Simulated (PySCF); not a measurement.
# C₂H₆O₂Si: core binding energies at several levels of theory

Aim: compute the core binding energies of C₂H₆O₂Si (`C=C[SiH](O)O`) at several levels, and see how far they spread and what each costs.

Computed with PySCF 2.14.0, with density-fitted response routines of our own, on a single molecule in the gas phase. Atoms count from 0, in the outputs and in this text.

### 1 The starting structure

11 atoms, charge 0, multiplicity 1; geometry from: GFN2-xTB. The atoms were then displaced at random by about 0.01 Å, so the start is not that level's minimum.

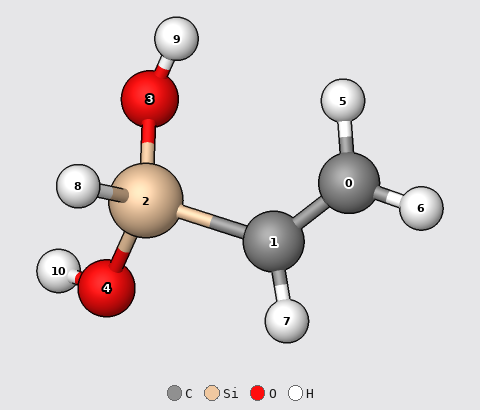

As it starts; carbon grey, silicon light orange, oxygen red, hydrogen white, atoms numbered.

### 2 Geometry optimisation at PBE0-D3(BJ)/def2-SVP

What the job is given:

```
{"job": {"xc": "PBE0", "basis": "def2-SVP", "d3": "d3bj", "grid": 1, "shake": 0.01, "kind": "geom"}, "charge": 0, "multiplicity": 1}
C      1.670210     0.979280     0.134690
C      1.064790    -0.156040    -0.151720
Si    -0.737980    -0.597630     0.223120
O     -1.704410     0.683050     0.168200
O     -1.196080    -1.609350    -0.955960
H      1.110140     1.818220     0.602100
H      2.693680     1.208770    -0.101390
H      1.684690    -0.912880    -0.628200
H     -0.846470    -1.231580     1.562630
H     -1.574040     1.448900     0.714350
H     -2.126420    -1.656570    -1.164310
```

The run is started by

```bash
> OMP_NUM_THREADS=1 python probes_run.py task.json out
```

The driver reads the jobs from task.json and runs them one after another.

Standard output:

```text
step   0  E = -519.18047013  max force = 0.040345
step   1  E = -519.18553826  max force = 0.004395
step   2  E = -519.18586811  max force = 0.001886
step   3  E = -519.18624847  max force = 0.003630
step   4  E = -519.18707518  max force = 0.012516
step   5  E = -519.18766356  max force = 0.010575
step   6  E = -519.18827196  max force = 0.000897
step   7  E = -519.18831627  max force = 0.000693
step   8  E = -519.18832966  max force = 0.000401
optimisation converged
```

It took 56 s on 1 thread of Arm Neoverse N1, shared host; peak memory 0.43 GiB.

Relaxation path:

| step | energy from step 0 (eV) | largest force component (eV/Å) |
| --- | --- | --- |
| 0 | 0.0000 | 2.0746 |
| 1 | -0.1379 | 0.2260 |
| 2 | -0.1469 | 0.0970 |
| 3 | -0.1572 | 0.1867 |
| 4 | -0.1797 | 0.6436 |
| 5 | -0.1957 | 0.5438 |
| 6 | -0.2123 | 0.0461 |
| 7 | -0.2135 | 0.0356 |
| 8 | -0.2139 | 0.0206 |

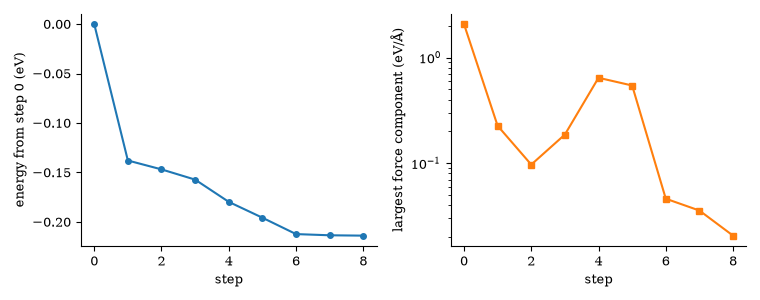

Energy and force, step by step.

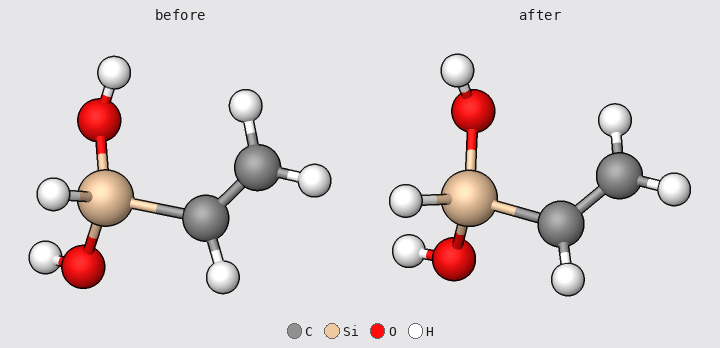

The geometry before (left) and after (right).

Close pairs (by a distance rule), those that changed most:

| bond | before (Å) | after (Å) | change (Å) |
| --- | --- | --- | --- |
| Si2–O3 | 1.605 | 1.667 | +0.062 |
| C1–Si2 | 1.894 | 1.854 | -0.040 |
| Si2–O4 | 1.620 | 1.655 | +0.036 |
| C0–H6 | 1.075 | 1.096 | +0.021 |
| C0–C1 | 1.318 | 1.338 | +0.020 |
| C0–H5 | 1.112 | 1.096 | -0.016 |
| Si2–H8 | 1.486 | 1.499 | +0.013 |
| O3–H9 | 0.950 | 0.961 | +0.011 |

The end geometry stands in the next job.

| at the end point | value |
| --- | --- |
| point group (found at 0.08 Å tolerance) | C1 |
| rotational constants (GHz, main isotopes) | 5.977, 3.095, 2.340 |
| dipole moment (D) | 1.79 |

### 3 Core holes by ΔSCF: SCAN, X2C

What the job is given:

```
{"job": {"kind": "xps"}, "charge": 0, "multiplicity": 1}
C      1.370890     0.896753    -0.180227
C      0.839113    -0.330247    -0.134425
Si    -0.989750    -0.571198     0.050670
O     -1.766126     0.900824     0.152031
O     -1.523487    -1.354494    -1.306605
H      0.737340     1.789648    -0.130805
H      2.448736     1.066865    -0.281098
H      1.506652    -1.199442    -0.197231
H     -1.310671    -1.361435     1.282838
H     -1.901806     1.251937     1.036047
H     -2.470339    -1.512919    -1.361535
```

Level: delta-SCF UKS SCAN, pcX-2 on the ionised atom, pcseg-1 elsewhere, spin-free X2C.

Standard output:

```text
ground state, core basis on atom 0 (C), 135 functions
  cycle   1  E = -520.18334309  |g| = 9.69e-01
  cycle   2  E = -519.79292802  |g| = 1.69e+00
  cycle   3  E = -520.36394058  |g| = 1.42e-01
  cycle   4  E = -520.36821913  |g| = 5.79e-02
  cycle   5  E = -520.36908300  |g| = 1.45e-02
  cycle   6  E = -520.36911609  |g| = 1.01e-02
  cycle   7  E = -520.36914000  |g| = 1.79e-03
  cycle   8  E = -520.36914223  |g| = 1.03e-03
  cycle   9  E = -520.36914220  |g| = 1.68e-04
  E(ground) = -520.41188531 Eh
hole in C 1s of atom 0
  cycle   1  E = -509.11283796  |g| = 1.50e+00
  cycle   2  E = -507.07982522  |g| = 2.19e+00
  cycle   3  E = -509.34391236  |g| = 8.56e-01
  cycle   4  E = -509.62209841  |g| = 3.76e-01
  cycle   5  E = -509.67387516  |g| = 1.81e-01
  cycle   6  E = -509.68805527  |g| = 5.08e-02
  cycle   7  E = -509.68931235  |g| = 1.99e-02
  cycle   8  E = -509.68950561  |g| = 7.75e-03
  cycle   9  E = -509.68955181  |g| = 5.19e-03
  cycle  10  E = -509.68957607  |g| = 2.52e-03
  cycle  11  E = -509.68958950  |g| = 1.20e-03
  cycle  12  E = -509.68959483  |g| = 4.21e-04
  E(ion) = -509.73112739 Eh   <S^2> = 0.8040   hole on atom = 1.000   binding energy = 290.638 eV
ground state, core basis on atom 1 (C), 135 functions
  cycle   1  E = -520.37018622  |g| = 6.24e-02
  cycle   2  E = -520.36933049  |g| = 6.36e-02
  cycle   3  E = -520.37000208  |g| = 3.87e-02
  cycle   4  E = -520.37042342  |g| = 4.18e-03
  cycle   5  E = -520.37042566  |g| = 1.21e-03
  cycle   6  E = -520.37042801  |g| = 3.05e-04
  E(ground) = -520.41323737 Eh
hole in C 1s of atom 1
  cycle   1  E = -509.13098013  |g| = 1.51e+00
  cycle   2  E = -508.18704583  |g| = 1.94e+00
  cycle   3  E = -509.61384342  |g| = 4.70e-01
  cycle   4  E = -509.66927551  |g| = 3.20e-01
  cycle   5  E = -509.70584123  |g| = 7.33e-02
  cycle   6  E = -509.70803160  |g| = 1.54e-02
  cycle   7  E = -509.70814843  |g| = 1.39e-02
  cycle   8  E = -509.70829655  |g| = 4.40e-03
  cycle   9  E = -509.70835221  |g| = 2.79e-03
  cycle  10  E = -509.70836851  |g| = 2.13e-03
  cycle  11  E = -509.70837293  |g| = 8.44e-04
  cycle  12  E = -509.70837354  |g| = 2.64e-04
  E(ion) = -509.75010314 Eh   <S^2> = 0.7986   hole on atom = 1.000   binding energy = 290.159 eV
ground state, core basis on atom 2 (Si), 146 functions
  cycle   1  E = -520.47897798  |g| = 2.91e-01
  cycle   2  E = -520.47874338  |g| = 6.58e-02
  cycle   3  E = -520.47747338  |g| = 8.77e-02
  cycle   4  E = -520.47934957  |g| = 2.61e-02
  cycle   5  E = -520.47952563  |g| = 1.89e-03
  cycle   6  E = -520.47952356  |g| = 6.57e-04
  cycle   7  E = -520.47952400  |g| = 1.31e-04
  E(ground) = -520.48034424 Eh
hole in Si 1s of atom 2
  cycle   1  E = -451.52756292  |g| = 4.35e+00
  cycle   2  E = -451.45976758  |g| = 2.25e+00
  cycle   3  E = -451.94921471  |g| = 1.08e+00
  cycle   4  E = -452.45776059  |g| = 4.81e-01
  cycle   5  E = -452.55200448  |g| = 1.90e-01
  cycle   6  E = -452.57071786  |g| = 5.42e-02
  cycle   7  E = -452.57175601  |g| = 3.01e-02
  cycle   8  E = -452.57209019  |g| = 1.02e-02
  cycle   9  E = -452.57213706  |g| = 2.88e-03
  cycle  10  E = -452.57214037  |g| = 1.30e-03
  cycle  11  E = -452.57214140  |g| = 3.73e-04
  E(ion) = -452.58024636 Eh   <S^2> = 0.7520   hole on atom = 1.000   binding energy = 1847.656 eV
hole in Si 2p of atom 2
  cycle   1  E = -516.19387619  |g| = 1.24e+00
  cycle   2  E = -515.93967651  |g| = 1.24e+00
  cycle   3  E = -516.38992607  |g| = 4.84e-01
  cycle   4  E = -516.49511355  |g| = 1.75e-01
  cycle   5  E = -516.50783245  |g| = 6.71e-02
  cycle   6  E = -516.50993022  |g| = 2.94e-02
  cycle   7  E = -516.51033319  |g| = 8.58e-03
  cycle   8  E = -516.51035454  |g| = 4.37e-03
  cycle   9  E = -516.51036368  |g| = 8.76e-04
  cycle  10  E = -516.51036316  |g| = 6.00e-04
  cycle  11  E = -516.51036354  |g| = 1.57e-04
  E(ion) = -516.52156054 Eh   <S^2> = 0.7519   hole on atom = 1.003   binding energy = 107.724 eV
  2p3/2 = 107.549 eV   2p1/2 = 108.175 eV
ground state, core basis on atom 3 (O), 135 functions
  cycle   1  E = -520.40107214  |g| = 1.01e-01
  cycle   2  E = -520.40045903  |g| = 7.41e-02
  cycle   3  E = -520.40085578  |g| = 5.85e-02
  cycle   4  E = -520.40144749  |g| = 5.45e-03
  cycle   5  E = -520.40145376  |g| = 1.91e-03
  cycle   6  E = -520.40145552  |g| = 5.07e-04
  cycle   7  E = -520.40145739  |g| = 7.69e-05
  E(ground) = -520.44087010 Eh
hole in O 1s of atom 3
  cycle   1  E = -499.79792664  |g| = 2.22e+00
  cycle   2  E = -497.79778593  |g| = 2.55e+00
  cycle   3  E = -500.28108619  |g| = 7.96e-01
  cycle   4  E = -500.55374052  |g| = 3.26e-01
  cycle   5  E = -500.59371114  |g| = 1.71e-01
  cycle   6  E = -500.60347512  |g| = 7.91e-02
  cycle   7  E = -500.60676573  |g| = 1.45e-02
  cycle   8  E = -500.60682790  |g| = 1.04e-02
  cycle   9  E = -500.60688079  |g| = 1.58e-03
  cycle  10  E = -500.60688108  |g| = 4.81e-04
  E(ion) = -500.64749902 Eh   <S^2> = 0.7615   hole on atom = 1.000   binding energy = 538.605 eV
```

It took 47 s on 1 thread of Arm Neoverse N1, shared host; peak memory 0.51 GiB.

Binding energies by hole, beside the orbital energy of the ground state; the difference holds orbital relaxation and, for a density functional, its self-interaction error:

| hole | stands for | environment | ΔSCF (eV; 2p as the shell's mean) | −ε (eV) | ⟨S²⟩ |
| --- | --- | --- | --- | --- | --- |
| C1s on C0 | C0 | terminal =CH2 carbon | 290.64 | 273.9 | 0.804 |
| C1s on C1 | C1 | alkene CH | 290.16 | 273.5 | 0.799 |
| Si1s on Si2 | Si2 | silicon bonded to C, 2 O, H | 1847.66 | 1794.1 | 0.752 |
| Si2p on Si2 | Si2 | silicon bonded to C, 2 O, H | 107.76 | 96.7 | 0.752 |
| O1s on O3 | O3, O4 | oxygen bonded to Si, H | 538.61 | 516.6 | 0.762 |

Each hole run stands for the others of its class of like atoms.

With the spin-orbit splitting: Si2 2p3/2 107.55, 2p1/2 108.17 eV. The table gives each 2p level as the mean over the whole 2p shell (two parts 2p3/2, one part 2p1/2), which differs a little from the single hole in the log.

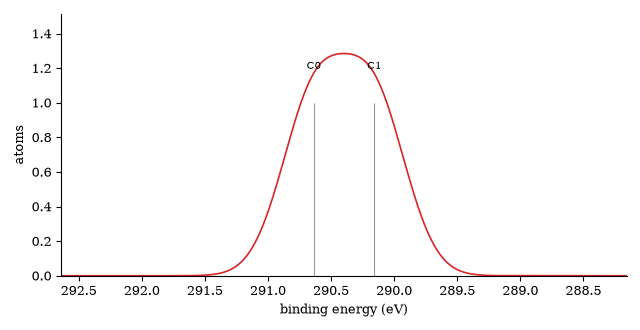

The C1s photoelectron lines, weighted by the number of atoms. Lines are broadened to a width of 0.60 eV (Gaussian).

### 4 Core holes by ΔSCF: B3LYP, X2C

The job, as its differences from that of step 3:

```diff
@@ -1,2 +1,2 @@
-{"job": {"kind": "xps"}, "charge": 0, "multiplicity": 1}
+{"job": {"kind": "xps", "xc": "B3LYP"}, "charge": 0, "multiplicity": 1}
 C      1.370890     0.896753    -0.180227
```

Level: delta-SCF UKS B3LYP, pcX-2 on the ionised atom, pcseg-1 elsewhere, spin-free X2C.

Standard output:

```text
ground state, core basis on atom 0 (C), 135 functions
  cycle   1  E = -520.31977998  |g| = 9.74e-01
  cycle   2  E = -520.01516744  |g| = 1.59e+00
  cycle   3  E = -520.49885442  |g| = 1.01e-01
  cycle   4  E = -520.50077060  |g| = 4.98e-02
  cycle   5  E = -520.50140424  |g| = 1.08e-02
  cycle   6  E = -520.50142429  |g| = 5.69e-03
  cycle   7  E = -520.50143436  |g| = 6.13e-04
  cycle   8  E = -520.50143372  |g| = 3.74e-04
  E(ground) = -520.50150518 Eh
hole in C 1s of atom 0
  cycle   1  E = -509.24903089  |g| = 1.51e+00
  cycle   2  E = -508.11598899  |g| = 1.99e+00
  cycle   3  E = -509.70849353  |g| = 4.76e-01
  cycle   4  E = -509.77555648  |g| = 3.22e-01
  cycle   5  E = -509.81283125  |g| = 8.56e-02
  cycle   6  E = -509.81606313  |g| = 1.05e-02
  cycle   7  E = -509.81615060  |g| = 5.33e-03
  cycle   8  E = -509.81618332  |g| = 3.83e-03
  cycle   9  E = -509.81620187  |g| = 1.69e-03
  cycle  10  E = -509.81621219  |g| = 4.98e-04
  E(ion) = -509.81613058 Eh   <S^2> = 0.7740   hole on atom = 1.000   binding energy = 290.764 eV
ground state, core basis on atom 1 (C), 135 functions
  cycle   1  E = -520.50223168  |g| = 4.25e-02
  cycle   2  E = -520.50211594  |g| = 2.61e-02
  cycle   3  E = -520.50213038  |g| = 2.50e-02
  cycle   4  E = -520.50228795  |g| = 2.32e-03
  cycle   5  E = -520.50229026  |g| = 2.21e-04
  E(ground) = -520.50227922 Eh
hole in C 1s of atom 1
  cycle   1  E = -509.26675971  |g| = 1.52e+00
  cycle   2  E = -508.61022592  |g| = 1.83e+00
  cycle   3  E = -509.76122133  |g| = 4.08e-01
  cycle   4  E = -509.81207971  |g| = 2.19e-01
  cycle   5  E = -509.83507298  |g| = 3.70e-02
  cycle   6  E = -509.83555258  |g| = 1.83e-02
  cycle   7  E = -509.83570438  |g| = 3.80e-03
  cycle   8  E = -509.83573616  |g| = 2.07e-03
  cycle   9  E = -509.83574784  |g| = 2.00e-03
  cycle  10  E = -509.83575190  |g| = 5.11e-04
  cycle  11  E = -509.83575228  |g| = 1.37e-04
  E(ion) = -509.83562368 Eh   <S^2> = 0.7734   hole on atom = 1.000   binding energy = 290.254 eV
ground state, core basis on atom 2 (Si), 146 functions
  cycle   1  E = -520.58306904  |g| = 1.70e-01
  cycle   2  E = -520.58327875  |g| = 5.04e-02
  cycle   3  E = -520.58348077  |g| = 2.56e-02
  cycle   4  E = -520.58358604  |g| = 6.03e-03
  cycle   5  E = -520.58359343  |g| = 1.21e-03
  cycle   6  E = -520.58359457  |g| = 2.68e-04
  E(ground) = -520.58349290 Eh
hole in Si 1s of atom 2
  cycle   1  E = -451.66958123  |g| = 4.39e+00
  cycle   2  E = -451.86488707  |g| = 2.09e+00
  cycle   3  E = -452.36778840  |g| = 8.67e-01
  cycle   4  E = -452.66172656  |g| = 3.90e-01
  cycle   5  E = -452.72314870  |g| = 1.21e-01
  cycle   6  E = -452.73014725  |g| = 2.73e-02
  cycle   7  E = -452.73046448  |g| = 1.09e-02
  cycle   8  E = -452.73051146  |g| = 3.51e-03
  cycle   9  E = -452.73051729  |g| = 5.11e-04
  cycle  10  E = -452.73051763  |g| = 2.83e-04
  E(ion) = -452.73043722 Eh   <S^2> = 0.7516   hole on atom = 1.000   binding energy = 1846.376 eV
hole in Si 2p of atom 2
  cycle   1  E = -516.30476124  |g| = 1.23e+00
  cycle   2  E = -516.21320475  |g| = 1.10e+00
  cycle   3  E = -516.56121466  |g| = 3.63e-01
  cycle   4  E = -516.61668196  |g| = 1.20e-01
  cycle   5  E = -516.62239436  |g| = 4.07e-02
  cycle   6  E = -516.62315063  |g| = 1.41e-02
  cycle   7  E = -516.62324621  |g| = 2.67e-03
  cycle   8  E = -516.62324905  |g| = 8.90e-04
  cycle   9  E = -516.62324900  |g| = 2.60e-04
  E(ion) = -516.62316493 Eh   <S^2> = 0.7520   hole on atom = 1.002   binding energy = 107.766 eV
  2p3/2 = 107.593 eV   2p1/2 = 108.215 eV
ground state, core basis on atom 3 (O), 135 functions
  cycle   1  E = -520.53213114  |g| = 6.95e-02
  cycle   2  E = -520.53200053  |g| = 4.04e-02
  cycle   3  E = -520.53208215  |g| = 3.51e-02
  cycle   4  E = -520.53229274  |g| = 3.03e-03
  cycle   5  E = -520.53229520  |g| = 6.05e-04
  cycle   6  E = -520.53229319  |g| = 2.65e-04
  E(ground) = -520.53202314 Eh
hole in O 1s of atom 3
  cycle   1  E = -499.94238961  |g| = 2.23e+00
  cycle   2  E = -499.68693653  |g| = 2.10e+00
  cycle   3  E = -500.71495953  |g| = 3.22e-01
  cycle   4  E = -500.72691286  |g| = 2.20e-01
  cycle   5  E = -500.74532624  |g| = 2.97e-02
  cycle   6  E = -500.74563537  |g| = 8.82e-03
  cycle   7  E = -500.74567525  |g| = 2.63e-03
  cycle   8  E = -500.74567887  |g| = 1.53e-03
  cycle   9  E = -500.74567947  |g| = 4.56e-04
  E(ion) = -500.74558488 Eh   <S^2> = 0.7566   hole on atom = 1.000   binding energy = 538.416 eV
```

Wall time 55 s (1 thread of Arm Neoverse N1, shared host); peak memory 0.52 GiB.

The holes in one table. −ε is the ground-state orbital energy:

| hole | stands for | environment | ΔSCF (eV; 2p as the shell's mean) | −ε (eV) | ⟨S²⟩ |
| --- | --- | --- | --- | --- | --- |
| C1s on C0 | C0 | terminal =CH2 carbon | 290.76 | 277.3 | 0.774 |
| C1s on C1 | C1 | alkene CH | 290.25 | 276.8 | 0.773 |
| Si1s on Si2 | Si2 | silicon bonded to C, 2 O, H | 1846.38 | 1803.6 | 0.752 |
| Si2p on Si2 | Si2 | silicon bonded to C, 2 O, H | 107.80 | 99.4 | 0.752 |
| O1s on O3 | O3, O4 | oxygen bonded to Si, H | 538.42 | 520.9 | 0.757 |

Each hole run stands for the others of its class of like atoms.

With the spin-orbit splitting: Si2 2p3/2 107.59, 2p1/2 108.22 eV. The table gives each 2p level as the mean over the whole 2p shell (two parts 2p3/2, one part 2p1/2), which differs a little from the single hole in the log.

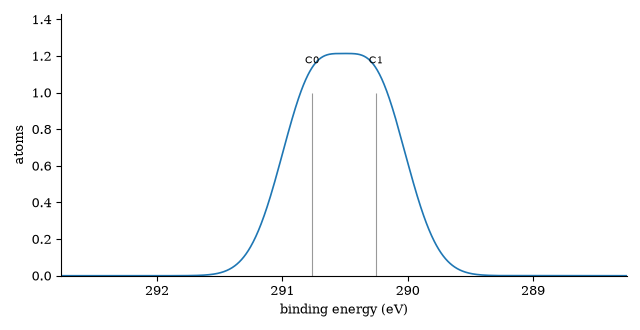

The C1s photoelectron lines, weighted by the number of atoms. Lines are broadened to a width of 0.60 eV (Gaussian).

### 5 X-ray photoelectron lines: PBE0, X2C

The job, as its differences from that of step 4:

```diff
@@ -1,2 +1,2 @@
-{"job": {"kind": "xps", "xc": "B3LYP"}, "charge": 0, "multiplicity": 1}
+{"job": {"kind": "xps", "xc": "PBE0"}, "charge": 0, "multiplicity": 1}
 C      1.370890     0.896753    -0.180227
```

With the program's defaults for keys left out, this is: delta-SCF UKS PBE0, pcX-2 on the ionised atom, pcseg-1 elsewhere, spin-free X2C.

Standard output:

```text
ground state, core basis on atom 0 (C), 135 functions
  cycle   1  E = -519.93874221  |g| = 8.84e-01
  cycle   2  E = -519.75485742  |g| = 1.32e+00
  cycle   3  E = -520.08725500  |g| = 8.04e-02
  cycle   4  E = -520.08846455  |g| = 3.69e-02
  cycle   5  E = -520.08881308  |g| = 8.19e-03
  cycle   6  E = -520.08882520  |g| = 4.24e-03
  cycle   7  E = -520.08882974  |g| = 4.68e-04
  E(ground) = -520.08898899 Eh
hole in C 1s of atom 0
  cycle   1  E = -508.85656595  |g| = 1.51e+00
  cycle   2  E = -508.24722455  |g| = 1.73e+00
  cycle   3  E = -509.37235830  |g| = 3.26e-01
  cycle   4  E = -509.41442607  |g| = 1.48e-01
  cycle   5  E = -509.42241892  |g| = 4.81e-02
  cycle   6  E = -509.42349380  |g| = 1.05e-02
  cycle   7  E = -509.42359539  |g| = 6.45e-03
  cycle   8  E = -509.42367166  |g| = 3.52e-03
  cycle   9  E = -509.42371512  |g| = 1.84e-03
  cycle  10  E = -509.42372500  |g| = 1.23e-03
  cycle  11  E = -509.42372587  |g| = 3.42e-04
  E(ion) = -509.42377874 Eh   <S^2> = 0.7874   hole on atom = 1.000   binding energy = 290.215 eV
ground state, core basis on atom 1 (C), 135 functions
  cycle   1  E = -520.09012328  |g| = 5.91e-02
  cycle   2  E = -520.08997970  |g| = 2.93e-02
  cycle   3  E = -520.08993125  |g| = 3.21e-02
  cycle   4  E = -520.09020237  |g| = 8.90e-04
  cycle   5  E = -520.09020022  |g| = 2.32e-04
  E(ground) = -520.09027165 Eh
hole in C 1s of atom 1
  cycle   1  E = -508.87300480  |g| = 1.52e+00
  cycle   2  E = -508.35749335  |g| = 1.71e+00
  cycle   3  E = -509.37536975  |g| = 3.86e-01
  cycle   4  E = -509.42484983  |g| = 1.88e-01
  cycle   5  E = -509.44175688  |g| = 3.09e-02
  cycle   6  E = -509.44214527  |g| = 1.52e-02
  cycle   7  E = -509.44227077  |g| = 4.58e-03
  cycle   8  E = -509.44233100  |g| = 2.60e-03
  cycle   9  E = -509.44235907  |g| = 2.29e-03
  cycle  10  E = -509.44236632  |g| = 6.53e-04
  cycle  11  E = -509.44236625  |g| = 1.61e-04
  E(ion) = -509.44237338 Eh   <S^2> = 0.7850   hole on atom = 1.000   binding energy = 289.744 eV
ground state, core basis on atom 2 (Si), 146 functions
  cycle   1  E = -520.17054305  |g| = 2.13e-01
  cycle   2  E = -520.17072956  |g| = 4.22e-02
  cycle   3  E = -520.17082994  |g| = 2.91e-02
  cycle   4  E = -520.17098471  |g| = 7.09e-03
  cycle   5  E = -520.17099603  |g| = 1.26e-03
  cycle   6  E = -520.17099634  |g| = 2.13e-04
  E(ground) = -520.17092314 Eh
hole in Si 1s of atom 2
  cycle   1  E = -451.28891305  |g| = 4.38e+00
  cycle   2  E = -451.62368739  |g| = 1.95e+00
  cycle   3  E = -452.06841016  |g| = 7.69e-01
  cycle   4  E = -452.30100293  |g| = 3.30e-01
  cycle   5  E = -452.34540146  |g| = 9.52e-02
  cycle   6  E = -452.34976294  |g| = 2.02e-02
  cycle   7  E = -452.34993521  |g| = 8.04e-03
  cycle   8  E = -452.34996176  |g| = 2.38e-03
  cycle   9  E = -452.34996402  |g| = 4.01e-04
  E(ion) = -452.34991118 Eh   <S^2> = 0.7516   hole on atom = 1.000   binding energy = 1845.504 eV
hole in Si 2p of atom 2
  cycle   1  E = -515.90601080  |g| = 1.23e+00
  cycle   2  E = -515.87803956  |g| = 1.01e+00
  cycle   3  E = -516.17351322  |g| = 3.28e-01
  cycle   4  E = -516.21913622  |g| = 1.01e-01
  cycle   5  E = -516.22318585  |g| = 3.38e-02
  cycle   6  E = -516.22371755  |g| = 1.08e-02
  cycle   7  E = -516.22377315  |g| = 2.06e-03
  cycle   8  E = -516.22377486  |g| = 8.42e-04
  cycle   9  E = -516.22377501  |g| = 2.38e-04
  E(ion) = -516.22371782 Eh   <S^2> = 0.7524   hole on atom = 1.003   binding energy = 107.409 eV
  2p3/2 = 107.237 eV   2p1/2 = 107.856 eV
ground state, core basis on atom 3 (O), 135 functions
  cycle   1  E = -520.11990557  |g| = 9.16e-02
  cycle   2  E = -520.11982183  |g| = 3.57e-02
  cycle   3  E = -520.11977046  |g| = 4.01e-02
  cycle   4  E = -520.12004899  |g| = 2.19e-03
  cycle   5  E = -520.12005108  |g| = 5.43e-04
  cycle   6  E = -520.12004895  |g| = 1.82e-04
  E(ground) = -520.11987297 Eh
hole in O 1s of atom 3
  cycle   1  E = -499.54593521  |g| = 2.23e+00
  cycle   2  E = -499.41582644  |g| = 1.98e+00
  cycle   3  E = -500.32861022  |g| = 2.87e-01
  cycle   4  E = -500.34115139  |g| = 1.72e-01
  cycle   5  E = -500.35247639  |g| = 2.42e-02
  cycle   6  E = -500.35268900  |g| = 6.26e-03
  cycle   7  E = -500.35270667  |g| = 2.46e-03
  cycle   8  E = -500.35270998  |g| = 1.23e-03
  cycle   9  E = -500.35271150  |g| = 4.77e-04
  E(ion) = -500.35267888 Eh   <S^2> = 0.7578   hole on atom = 1.000   binding energy = 537.893 eV
```

Run time: 54 s. Hardware: 1 thread of Arm Neoverse N1, shared host; peak memory 0.53 GiB.

Binding energies by hole, beside the orbital energy of the ground state; the difference holds orbital relaxation and, for a density functional, its self-interaction error:

| hole | stands for | environment | ΔSCF (eV; 2p as the shell's mean) | −ε (eV) | ⟨S²⟩ |
| --- | --- | --- | --- | --- | --- |
| C1s on C0 | C0 | terminal =CH2 carbon | 290.22 | 278.7 | 0.787 |
| C1s on C1 | C1 | alkene CH | 289.74 | 278.3 | 0.785 |
| Si1s on Si2 | Si2 | silicon bonded to C, 2 O, H | 1845.50 | 1807.3 | 0.752 |
| Si2p on Si2 | Si2 | silicon bonded to C, 2 O, H | 107.44 | 100.1 | 0.752 |
| O1s on O3 | O3, O4 | oxygen bonded to Si, H | 537.89 | 523.0 | 0.758 |

Each hole run stands for the others of its class of like atoms.

With the spin-orbit splitting: Si2 2p3/2 107.24, 2p1/2 107.86 eV. The table gives each 2p level as the mean over the whole 2p shell (two parts 2p3/2, one part 2p1/2), which differs a little from the single hole in the log.

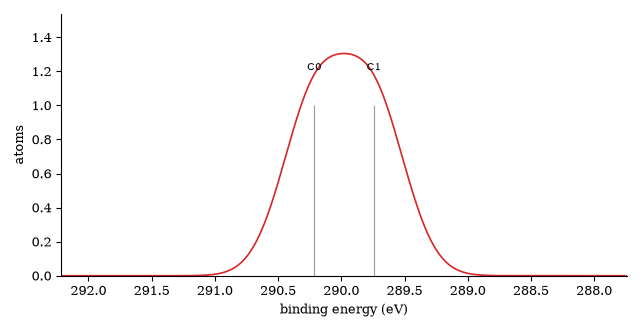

The C1s photoelectron lines, weighted by the number of atoms. Lines are broadened to a width of 0.60 eV (Gaussian).

(Continued in part 2 of 3.)
